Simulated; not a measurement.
**RbW: candidate structures**

Which of 2 starting structures gives the lowest energy for RbW? Each is relaxed alike.

Computed with an electronic-structure code (DFT PBE, scalar-relativistic, plane waves, PAW, unless a step's input says otherwise).

## (1) The system as given

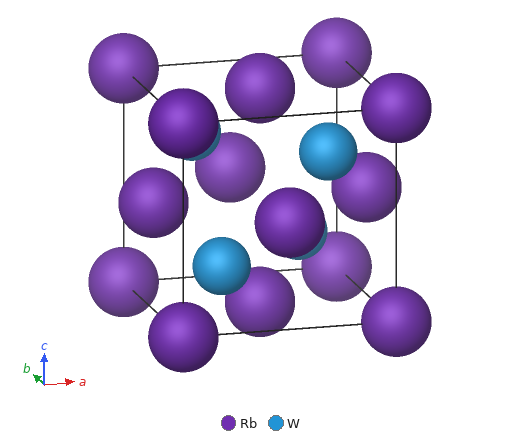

The starting structure, seen slightly off an axis (rubidium purple, tungsten blue). Atoms on the faces are drawn again on the opposite ones. The cell drawn here is the conventional one.

As a file:

```xyz
2
Lattice="0.0000 3.1703 3.1703 3.1703 0.0000 3.1703 3.1703 3.1703 0.0000" Properties=species:S:1:pos:R:3 pbc="T T T"
Rb    0.0000    0.0000    0.0000
W     4.7555    4.7555    4.7555
```

This is candidate A: zinc blende type (F-43m, No. 216).

## (2) Probe: one point at the start (candidate A)

input.yaml

```yaml
crystal:
  lattice:
    - [0.0, 3.17033624, 3.17033624]
    - [3.17033624, 0.0, 3.17033624]
    - [3.17033624, 3.17033624, 0.0]
  atoms:
    - { symbol: Rb, position: [0.0, 0.0, 0.0] }
    - { symbol: W, position: [0.75, 0.75, 0.75] }
basis:
  ecutwfc: 420
kpoints:
  mp_grid: { grid: [6, 6, 6] }
hamiltonian:
  xc: pbe
scf:
  occupations: { method: gaussian, width: 0.1 }
  lower_state_search: "off"
output:
  forces: true
  stress: true
  eigenvalues: true
```

Command:

```sh
$ dft run input.yaml --threads 1 --pin off --max-ram 2560MiB --backend cpu --events-out ev --progress --plain --runs-dir out
```

The log of the run (excerpt; [...] marks lines left out):

```text
Warning: RAYON_NUM_THREADS=1 ignored (pool sized by the plan → 1); use --threads N
[...]
Pseudopotentials: kind: paw
Pseudopotential: Rb, paw, valence charge 9, recommended cutoff 420 eV (normal), Rb.paw
Pseudopotential: W, paw, valence charge 14, recommended cutoff 420 eV (normal), W.paw
Functional definition: PBE
[...]
Crystal: 2 atoms, lattice volume = 63.730 Å³
Basis set: ecut = 420 eV, 1243 PW (Γ), exchange–correlation on 60×60×60 points (8 copies of the dense FFT grid, shifted against one another)
Bands: 16, of which v1, the nominal top of the filled ones, is band 12 counted from 1 (11 counted from 0)
Symmetry: 24 space group operations
Space group: F-43m (ITA 216), of the structure as read, at distance tolerance 4.0e-5 Å
[...]
SCF converged after 8 iterations
Free energy (F): -13642.325320 eV
[...]
E sigma→0 (E₀):  -13642.312205 eV
Entropy (-TS):   -0.026231 eV (-13.115 meV/atom)
Fermi energy:    8.191912 eV
[...]
--- Forces (eV/Å), atoms counted from 1 ---
  atom   1  Rb     0.00000000    -0.00000000    -0.00000000
  atom   2  W     -0.00000000     0.00000000    -0.00000000
[...]
--- Stress (GPa, compression-positive) ---
        2.165958      -0.000000       0.000000
       -0.000000       2.165958      -0.000000
        0.000000      -0.000000       2.165958
  P = ⅓ Tr σ = 2.1660 GPa (21.660 kbar)
--- Band table (eV; the first three rows and the last of 16) ---
  k-point 0: bands = ["-65.6520", "-29.9519", "-29.9519", "-29.9519", "-19.3745", "-3.6826", "-3.6826", "-3.6826", "4.9208", "7.6600", "7.6600", "8.8191", "8.8191", "8.8191", "12.4062", "12.4062"]
[...]
```

Wall time 1.9 s (1 thread of Arm Neoverse V2, shared host); peak memory 0.29 GiB.

From the probe: pressure 2.2 GPa, largest force 0.00 eV/Å, gap on this mesh none (metal). By this gap the next run takes a mesh of 16×16×16.

## (3) The relaxation (candidate A)

input.yaml: that of step 2 with these lines changed.

```diff
@@ -11,3 +11,3 @@
 kpoints:
-  mp_grid: { grid: [6, 6, 6] }
+  mp_grid: { grid: [16, 16, 16] }
 hamiltonian:
@@ -16,3 +16,2 @@
   occupations: { method: gaussian, width: 0.1 }
-  lower_state_search: "off"
 output:
@@ -21 +20,6 @@
   eigenvalues: true
+relax:
+  adjacent_minimum: "off"
+  f_tol: 0.01
+  max_steps: 80
+  cell: { stress_tol: 0.05 }
```

Command:

```sh
$ dft run input.yaml --threads 1 --pin off --max-ram 2560MiB --backend cpu --events-out ev --progress --plain --runs-dir out
```

The log of the run:

```text
Warning: RAYON_NUM_THREADS=1 ignored (pool sized by the plan → 1); use --threads N
Engine: dft, aarch64-unknown-linux-gnu
[... 4 set-up lines as earlier in the session ...]
  parameter kappa = 0.804
  parameter beta = 0.06672455060314922
  exchange = pbe_x(kappa = kappa, mu = beta*pi^2/3)
  correlation = pbe_c(beta = beta)
Crystal: 2 atoms, lattice volume = 63.730 Å³
Basis set: ecut = 420 eV, 1243 PW (Γ), exchange–correlation on 60×60×60 points (8 copies of the dense FFT grid, shifted against one another)
Bands: 16, of which v1, the nominal top of the filled ones, is band 12 counted from 1 (11 counted from 0)
[... 2 set-up lines as earlier in the session ...]
k-points: 145 of 4096 (time reversal used)
Non-local potential: Rb, projectors of the file, l = 0: 3, l = 1: 2, l = 2: 2
Non-local potential: W, projectors of the file, l = 0: 3, l = 1: 2, l = 2: 2, l = 3: 1
PAW form: soft (Blöchl's): semilocal exchange-correlation on the pseudo side does not see the compensation charge
PAW one-centre angular grid: Rb, 110 points (default); XC on 64 Gauss nodes
PAW one-centre angular grid: W, 590 points (default); XC on 64 Gauss nodes
Initial density: superposition of atomic densities (neutral atoms: chi_scale 0, normalization atom), corrected by the library's trained network
Initial wavefunctions: pseudopotential atomic-orbital guess
Functional: x = pbe(κ = 0.804, μ = 0.2195149727645171), c = pbe(β = 0.06672455060314922)
SCF iter   1: F=—  HF=-13642.462814 eV  |F-HF|=—  |Δ(HF+E_count)|=         —  Δρ=2.33e-2  dr2=6.05e-1  ethr=1.77e-3  ⟨swp⟩=6.0  Hψ=14629  notcnv=0
preconditioner: auto → Kerker (q_TF=auto, 2.302 Å⁻¹)  [metal: Δε(μ)=0.030 eV  Ē_g=7.925 eV  σ=0.100 eV  W_gap=0.17  n_scr=14 (ndim 8)  ℏωp=16.8 eV  f_vac=0.007  D(μ)=3.78/eV (n_scr^D=26)]
SCF iter   2: F=—  HF=-13642.381118 eV  |F-HF|=—  |Δ(HF+E_count)|=   8.17e-2  Δρ=1.38e-2  dr2=2.12e-1  ethr=1.77e-3  ⟨swp⟩=2.0  Hψ=3788  notcnv=0
SCF iter   3: F=—  HF=-13642.339076 eV  |F-HF|=—  |Δ(HF+E_count)|=   4.20e-2  Δρ=2.39e-3  dr2=5.63e-3  ethr=9.22e-4  ⟨swp⟩=2.0  Hψ=3402  notcnv=0  defer=3
SCF iter   4: F=—  HF=-13642.338076 eV  |F-HF|=—  |Δ(HF+E_count)|=   1.00e-3  Δρ=6.16e-4  dr2=5.04e-4  ethr=2.45e-5  ⟨swp⟩=2.6  Hψ=3847  notcnv=0  defer=3
SCF iter   5: F=—  HF=-13642.338129 eV  |F-HF|=—  |Δ(HF+E_count)|=   5.22e-5  Δρ=2.24e-4  dr2=5.93e-5  ethr=2.19e-6  ⟨swp⟩=1.9  Hψ=2739  notcnv=0  defer=3
SCF iter   6: F=—  HF=-13642.338155 eV  |F-HF|=—  |Δ(HF+E_count)|=   2.59e-5  Δρ=6.14e-5  dr2=3.26e-6  ethr=2.58e-7  ⟨swp⟩=2.0  Hψ=2644  notcnv=0  defer=11
SCF iter   7: F=—  HF=-13642.338158 eV  |F-HF|=—  |Δ(HF+E_count)|=   3.73e-6  Δρ=1.41e-5  dr2=2.23e-7  ethr=1.42e-8  ⟨swp⟩=2.5  Hψ=3156  notcnv=0  defer=11
SCF iter   8: F=-13642.338158 eV  HF=-13642.338158 eV  |F-HF|=1.30e-9  |Δ(HF+E_count)|=   1.26e-7  Δρ=3.78e-6  dr2=2.07e-8  ethr=4.35e-10  ⟨swp⟩=6.5  Hψ=10430  notcnv=0
SCF 1 converged in 8 iterations: F = -13642.338158 eV  dr2 = 2.07e-8
relax step   1: F+E_penalty+E_count = -13642.33815837 eV  Δ(F+E_penalty+E_count) = +0.000e0 eV  max|allowed force component| = 4.626e-16 eV/Å  Δτ_max = 0.0000 Å  P = +2.809 GPa  Ω = 63.730 Å³  (8 SCF iters, dr2 threshold 1.00e-7 eV, accepted)
Crystal: 2 atoms, lattice volume = 70.154 Å³
Basis set: ecut = 420 eV, 1363 PW (Γ), exchange–correlation on 60×60×60 points (8 copies of the dense FFT grid, shifted against one another)
Initial density: handed on by an earlier stage of this run
Initial wavefunctions: those handed on with the density
iter 1 solved again at ethr=1.90e-4 eV; its pass at ethr=3.10e-3 eV (dr2=4.38e-2 eV) is discarded
SCF iter   1: F=—  HF=-13642.455611 eV  |F-HF|=—  |Δ(HF+E_count)|=         —  Δρ=7.15e-3  dr2=4.31e-2  ethr=1.90e-4  ⟨swp⟩=1.0  Hψ=14972  notcnv=0
preconditioner: auto → Kerker (q_TF=auto, 2.266 Å⁻¹)  [metal: Δε(μ)=0.002 eV  Ē_g=7.459 eV  σ=0.100 eV  W_gap=0.01  n_scr=14 (ndim 8)  ℏωp=16.0 eV  f_vac=0.006  D(μ)=5.47/eV (n_scr^D=58)]
SCF iter   2: F=—  HF=-13642.450101 eV  |F-HF|=—  |Δ(HF+E_count)|=   5.51e-3  Δρ=3.94e-3  dr2=1.48e-2  ethr=1.87e-4  ⟨swp⟩=1.0  Hψ=2320  notcnv=0
SCF iter   3: F=—  HF=-13642.446935 eV  |F-HF|=—  |Δ(HF+E_count)|=   3.17e-3  Δρ=6.64e-4  dr2=3.51e-4  ethr=6.44e-5  ⟨swp⟩=2.0  Hψ=3179  notcnv=0
SCF iter   4: F=—  HF=-13642.446966 eV  |F-HF|=—  |Δ(HF+E_count)|=   3.12e-5  Δρ=1.37e-4  dr2=3.12e-5  ethr=1.53e-6  ⟨swp⟩=2.2  Hψ=3065  notcnv=0
SCF iter   5: F=—  HF=-13642.446970 eV  |F-HF|=—  |Δ(HF+E_count)|=   3.85e-6  Δρ=6.13e-5  dr2=6.98e-6  ethr=1.35e-7  ⟨swp⟩=2.4  Hψ=3173  notcnv=0
SCF iter   6: F=—  HF=-13642.446972 eV  |F-HF|=—  |Δ(HF+E_count)|=   2.01e-6  Δρ=1.94e-5  dr2=6.21e-7  ethr=3.04e-8  ⟨swp⟩=2.1  Hψ=2877  notcnv=0
SCF iter   7: F=-13642.446972 eV  HF=-13642.446972 eV  |F-HF|=1.89e-8  |Δ(HF+E_count)|=   3.80e-7  Δρ=4.84e-6  dr2=3.01e-8  ethr=8.70e-10  ⟨swp⟩=6.8  Hψ=10457  notcnv=0
SCF 2 converged in 7 iterations: F = -13642.446972 eV  dr2 = 3.01e-8
relax step   2: F+E_penalty+E_count = -13642.44697238 eV  Δ(F+E_penalty+E_count) = -1.088e-1 eV  max|allowed force component| = 6.476e-16 eV/Å  Δτ_max = 0.0000 Å  P = +2.743 GPa  Ω = 70.154 Å³  energy of the carried Pulay correction = -4.586e-4 eV  (7 SCF iters, dr2 threshold 2.00e-7 eV, accepted)
Crystal: 2 atoms, lattice volume = 80.567 Å³
Basis set: ecut = 420 eV, 1591 PW (Γ), exchange–correlation on 60×60×60 points (8 copies of the dense FFT grid, shifted against one another)
iter 1 solved again at ethr=1.48e-4 eV; its pass at ethr=3.10e-3 eV (dr2=3.40e-2 eV) is discarded
SCF iter   1: F=—  HF=-13642.639022 eV  |F-HF|=—  |Δ(HF+E_count)|=         —  Δρ=6.65e-3  dr2=3.38e-2  ethr=1.48e-4  ⟨swp⟩=1.0  Hψ=14697  notcnv=0
preconditioner: auto → LDOS  [metal: Δε(μ)=0.008 eV  Ē_g=7.115 eV  σ=0.100 eV  W_gap=0.04  n_scr=14 (ndim 8)  ℏωp=14.9 eV  f_vac=0.023  D(μ)=6.70/eV (n_scr^D=64)  β→1.0]
SCF iter   2: F=—  HF=-13642.633442 eV  |F-HF|=—  |Δ(HF+E_count)|=   5.58e-3  Δρ=2.51e-3  dr2=3.92e-3  ethr=1.47e-4  ⟨swp⟩=2.0  Hψ=3717  notcnv=0
SCF iter   3: F=—  HF=-13642.633054 eV  |F-HF|=—  |Δ(HF+E_count)|=   3.89e-4  Δρ=6.03e-4  dr2=4.38e-4  ethr=1.71e-5  ⟨swp⟩=2.0  Hψ=3036  notcnv=0
SCF iter   4: F=—  HF=-13642.633078 eV  |F-HF|=—  |Δ(HF+E_count)|=   2.46e-5  Δρ=1.72e-4  dr2=4.14e-5  ethr=1.90e-6  ⟨swp⟩=2.0  Hψ=3176  notcnv=0
SCF iter   5: F=—  HF=-13642.633087 eV  |F-HF|=—  |Δ(HF+E_count)|=   8.47e-6  Δρ=3.85e-5  dr2=1.46e-6  ethr=1.80e-7  ⟨swp⟩=2.1  Hψ=2954  notcnv=0
SCF iter   6: F=—  HF=-13642.633087 eV  |F-HF|=—  |Δ(HF+E_count)|=   2.14e-7  Δρ=1.23e-5  dr2=2.13e-7  ethr=8.70e-10  ⟨swp⟩=7.0  Hψ=11504  notcnv=0
SCF iter   7: F=-13642.633087 eV  HF=-13642.633087 eV  |F-HF|=3.93e-10  |Δ(HF+E_count)|=   3.71e-9  Δρ=2.17e-6  dr2=7.35e-9  ethr=8.70e-10  ⟨swp⟩=4.4  Hψ=7796  notcnv=0
SCF 3 converged in 7 iterations: F = -13642.633087 eV  dr2 = 7.35e-9
relax step   3: F+E_penalty+E_count = -13642.63308686 eV  Δ(F+E_penalty+E_count) = -1.861e-1 eV  max|allowed force component| = 4.071e-16 eV/Å  Δτ_max = 0.0000 Å  P = +2.643 GPa  Ω = 80.567 Å³  energy of the carried Pulay correction = -1.116e-3 eV  (7 SCF iters, dr2 threshold 2.00e-7 eV, accepted)
[... 12 lines left out ...]
relax step   4: F+E_penalty+E_count = -13642.76273933 eV  Δ(F+E_penalty+E_count) = -1.297e-1 eV  max|allowed force component| = 3.377e-16 eV/Å  Δτ_max = 0.0000 Å  P = +1.105 GPa  Ω = 91.963 Å³  energy of the carried Pulay correction = -1.736e-3 eV  (7 SCF iters, dr2 threshold 2.00e-7 eV, accepted)
[... 12 lines left out ...]
relax step   5: F+E_penalty+E_count = -13642.79858986 eV  Δ(F+E_penalty+E_count) = -3.585e-2 eV  max|allowed force component| = 3.053e-16 eV/Å  Δτ_max = 0.0000 Å  P = +0.042 GPa  Ω = 102.337 Å³  energy of the carried Pulay correction = -2.229e-3 eV  (7 SCF iters, dr2 threshold 2.00e-7 eV, accepted)
[... 13 lines left out ...]
relax step   6: F+E_penalty+E_count = -13642.82342609 eV  Δ(F+E_penalty+E_count) = -2.484e-2 eV  max|allowed force component| = 2.961e-16 eV/Å  Δτ_max = 0.0000 Å  P = +0.528 GPa  Ω = 102.337 Å³  stress off target by 5.28e-1 GPa  SCF on the basis re-selected at this cell (its energy is not comparable with the rows above)  (8 SCF iters)
[... 13 lines left out ...]
relax step   7: F+E_penalty+E_count = -13642.83754948 eV  Δ(F+E_penalty+E_count) = -1.412e-2 eV  max|allowed force component| = 6.476e-17 eV/Å  Δτ_max = 0.0000 Å  P = +0.271 GPa  Ω = 108.193 Å³  energy of the carried Pulay correction = -2.404e-4 eV  (7 SCF iters, dr2 threshold 2.00e-7 eV, accepted)
[... 12 lines left out ...]
relax step   8: F+E_penalty+E_count = -13642.84395590 eV  Δ(F+E_penalty+E_count) = -6.406e-3 eV  max|allowed force component| = 6.476e-17 eV/Å  Δτ_max = 0.0000 Å  P = +0.048 GPa  Ω = 115.140 Å³  energy of the carried Pulay correction = -4.990e-4 eV  (7 SCF iters, dr2 threshold 1.84e-7 eV, accepted)
[... 14 lines left out ...]
relax step   9: F+E_penalty+E_count = -13642.84416750 eV  Δ(F+E_penalty+E_count) = -2.116e-4 eV  max|allowed force component| = 5.782e-17 eV/Å  Δτ_max = 0.0000 Å  P = +0.005 GPa  Ω = 116.757 Å³  energy of the carried Pulay correction = -5.554e-4 eV  (9 SCF iters, accepted)
Basis set: ecut = 420 eV, 2277 PW (Γ), exchange–correlation on 80×80×80 points (8 copies of the dense FFT grid, shifted against one another)
iter 1 solved again at ethr=8.27e-8 eV; its pass at ethr=3.10e-3 eV (dr2=1.90e-5 eV) is discarded
SCF iter   1: F=—  HF=-13642.843156 eV  |F-HF|=—  |Δ(HF+E_count)|=         —  Δρ=1.70e-4  dr2=3.87e-6  ethr=8.27e-8  ⟨swp⟩=3.2  Hψ=20608  notcnv=0
preconditioner: auto → LDOS  [metal: Δε(μ)=0.001 eV  Ē_g=6.679 eV  σ=0.100 eV  W_gap=0.00  n_scr=14 (ndim 8)  ℏωp=12.4 eV  f_vac=0.123  D(μ)=18.64/eV (n_scr^D=330)  β→1.0]
SCF iter   2: F=—  HF=-13642.844623 eV  |F-HF|=—  |Δ(HF+E_count)|=   1.47e-3  Δρ=2.10e-5  dr2=4.36e-7  ethr=1.68e-8  ⟨swp⟩=2.7  Hψ=4399  notcnv=0
SCF iter   3: F=—  HF=-13642.844623 eV  |F-HF|=—  |Δ(HF+E_count)|=   1.15e-7  Δρ=6.40e-6  dr2=1.37e-7  ethr=1.90e-9  ⟨swp⟩=2.0  Hψ=2697  notcnv=0
SCF iter   4: F=—  HF=-13642.844624 eV  |F-HF|=—  |Δ(HF+E_count)|=   2.25e-7  Δρ=3.24e-6  dr2=4.12e-8  ethr=5.97e-10  ⟨swp⟩=2.0  Hψ=2755  notcnv=0
SCF iter   5: F=—  HF=-13642.844624 eV  |F-HF|=—  |Δ(HF+E_count)|=   1.18e-8  Δρ=1.92e-6  dr2=1.28e-8  ethr=1.79e-10  ⟨swp⟩=2.0  Hψ=2766  notcnv=0
SCF iter   6: F=—  HF=-13642.844624 eV  |F-HF|=—  |Δ(HF+E_count)|=   1.83e-9  Δρ=1.11e-6  dr2=4.07e-9  ethr=5.55e-11  ⟨swp⟩=2.0  Hψ=2633  notcnv=0
SCF iter   7: F=—  HF=-13642.844624 eV  |F-HF|=—  |Δ(HF+E_count)|=  1.73e-10  Δρ=3.54e-7  dr2=1.54e-10  ethr=1.77e-11  ⟨swp⟩=2.0  Hψ=2878  notcnv=0
SCF iter   8: F=-13642.844624 eV  HF=-13642.844624 eV  |F-HF|=1.09e-11  |Δ(HF+E_count)|=  1.73e-10  Δρ=5.88e-8  dr2=4.24e-12  ethr=1.00e-12  ⟨swp⟩=4.6  Hψ=12554  notcnv=0
SCF 10 converged in 8 iterations: F = -13642.844624 eV  dr2 = 4.24e-12
relax step  10: F+E_penalty+E_count = -13642.84462358 eV  Δ(F+E_penalty+E_count) = -4.561e-4 eV  max|allowed force component| = 7.633e-17 eV/Å  Δτ_max = 0.0000 Å  P = +0.003 GPa  Ω = 116.757 Å³  stress off target by 2.85e-3 GPa  SCF on the basis re-selected at this cell (its energy is not comparable with the rows above)  (8 SCF iters)
basis re-selected at this cell: Δ(F+E_penalty+E_count) = -4.561e-4 eV, ΔP = -0.003 GPa vs the last step (what re-selecting the basis moved, of the pressure what is left beyond the Pulay correction that the steps carried, after the strain that the cell walked since its last selection, with what the two solves' SCF thresholds leave and, on support functions, any second-order correction that the steps lacked; it is no measure of the basis error at this ecutwfc). The dense FFT grid was sized anew with the basis: this SCF ran on 40×40×40 points, the steps before it on 36×36×36, so part of this shift can come from that change (see relax.cell in the input reference). This SCF's stress stands 2.85e-3 GPa from its target on what of the cell is left free (relax.cell.stress_tol is 5.00e-2 GPa) and its largest allowed force component is 7.63e-17 eV/Å (relax.f_tol is 1.00e-2 eV/Å): within both
SCF converged after 8 iterations
Free energy (F): -13642.844624 eV
Harris-Foulkes:  -13642.844624 eV  (|F-HF|=1.09e-11)
Internal energy: -13642.751486 eV  (E = F + TS)
E sigma→0 (E₀):  -13642.798055 eV
Entropy (-TS):   -0.093137 eV (-46.569 meV/atom)
Fermi energy:    3.115620 eV
--- Per-component energies (eV) ---
  E_band       = -432.685455
  E_kinetic    = 632.480596
  E_local      = -2321.142713  (includes V_loc(G=0)·N_el)
  E_nonlocal   = 181.648256
  E_hartree    = 800.171053
  E_xc         = -388.389036
  E_vxc        = -363.626067  (∫ρ·V_xc dr)
  E_paw        = -11181.436720  (= ΣΔE_a)
  E_vpaw       = -162.387526  (= ΣTr[D̂ρ^β])
  E_aug_tail   = -0.000063  (compensation charges beyond the density's cutoff)
  E_ewald      = -1366.082859
  E_smearing   = -0.093137  (= −TS)
  E_closure    = 0.000000  (closes the sum)
  Σ components = -13642.844624   (vs F -13642.844624, Δ=0.00e0)
--- Forces (eV/Å), atoms counted from 1 ---
  atom   1  Rb    -0.00000000     0.00000000     0.00000000
  atom   2  W      0.00000000     0.00000000    -0.00000000
  max |Σ_I F_I| component: 1.43e-16 eV/Å
--- Stress (GPa, compression-positive) ---
        0.002850       0.000000       0.000000
        0.000000       0.002850      -0.000000
        0.000000       0.000000       0.002850
  P = ⅓ Tr σ = 0.0029 GPa (0.029 kbar)
--- Band table (eV; the first three rows and the last of 145) ---
  k-point 0: bands = ["-70.7871", "-35.0261", "-35.0261", "-35.0261", "-24.1890", "-8.3449", "-8.3449", "-8.3449", "0.2833", "3.0473", "3.0473", "3.2166", "3.2166", "3.2166", "6.3465", "6.3465"]
  k-point 1: bands = ["-70.7871", "-35.0261", "-35.0261", "-35.0261", "-24.1889", "-8.3470", "-8.3450", "-8.3450", "0.3154", "3.0409", "3.0409", "3.2090", "3.2245", "3.2245", "6.1907", "6.3563"]
  k-point 2: bands = ["-70.7871", "-35.0261", "-35.0261", "-35.0261", "-24.1887", "-8.3530", "-8.3453", "-8.3453", "0.4091", "3.0276", "3.0276", "3.1874", "3.2420", "3.2420", "5.8353", "6.3839"]
  k-point 144: bands = ["-70.7871", "-35.0264", "-35.0262", "-35.0262", "-24.1860", "-8.3908", "-8.3681", "-8.3540", "1.8793", "2.8119", "2.8372", "3.0679", "3.1964", "3.3350", "5.0734", "5.1539"]
--- Relaxed structure (8 steps of the walk, 8 accepted, 2 SCFs on fresh bases) ---
  F+E_penalty+E_count = -13642.84462358 eV   max|allowed force component| = 7.633e-17 eV/Å   (the final SCF, on the basis selected at the relaxed cell)
  cell:  # Å, volume = 116.7566 Å³
    - [-8.49802564962866e-33, 3.8792744259631666, 3.8792744259631666]
    - [3.8792744259631675, -5.1778732714750894e-33, 3.8792744259631666]
    - [3.8792744259631675, 3.8792744259631666, -3.5922372831913915e-33]
  atoms:
    - { symbol: Rb, position: [-1.1633327080478872e-32, 8.757900717679917e-33, 1.051960560192998e-32] }
    - { symbol: W, position: [0.7499999999999999, 0.7499999999999999, 0.7499999999999999] }
```

Wall time 3.9 min (1 thread of Arm Neoverse V2, shared host); peak memory 0.64 GiB.

The steps of the relaxation:

```
step  E - E(step 1) (eV/cell)  largest force component (eV/Å)  pressure (GPa)  volume (Å³)
   1                   0.0000                          0.0000            2.81        63.73
   2                  -0.1088                          0.0000            2.74        70.15
   3                  -0.2949                          0.0000            2.64        80.57
   4                  -0.4246                          0.0000            1.11        91.96
   5                  -0.4604                          0.0000            0.04       102.34
   6                  -0.4853                          0.0000            0.53       102.34
   7                  -0.4994                          0.0000            0.27       108.19
   8                  -0.5058                          0.0000            0.05       115.14
   9                  -0.5060                          0.0000            0.01       116.76
  10                  -0.5065                          0.0000            0.00       116.76
```

Step 1 is the start. Steps 6, 10 each repeat the geometry before them on a plane-wave basis chosen anew, so the energy can jump there without any move.

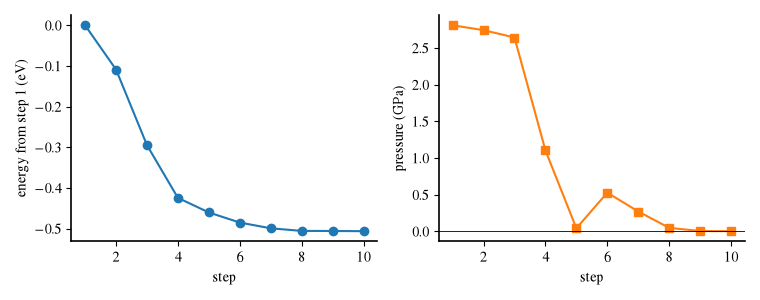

Energy and pressure along the relaxation.

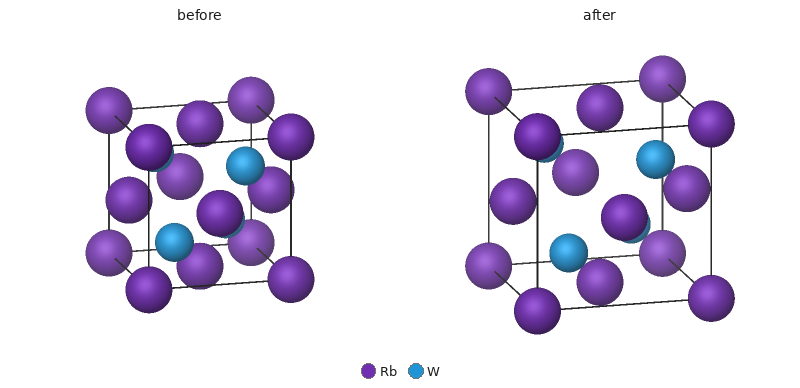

The structure before (left) and after (right) the relaxation, drawn at the same scale.

Lengths and angles in the start's conventional setting:

|  | before | after | change |
| --- | --- | --- | --- |
| a (Å) | 6.341 | 7.759 | +22.4 % |
| b (Å) | 6.341 | 7.759 | +22.4 % |
| c (Å) | 6.341 | 7.759 | +22.4 % |
| volume (Å³/atom) | 31.87 | 58.38 | +83.2 % |
| shortest distance (Å) | 2.746 | 3.360 | +22.4 % |
| space group (0.01 Å) | F-43m | F-43m | same |

The run keeps the 24 symmetry operations of the start, so it could not have lowered the symmetry.

[end of part 1 of 4]
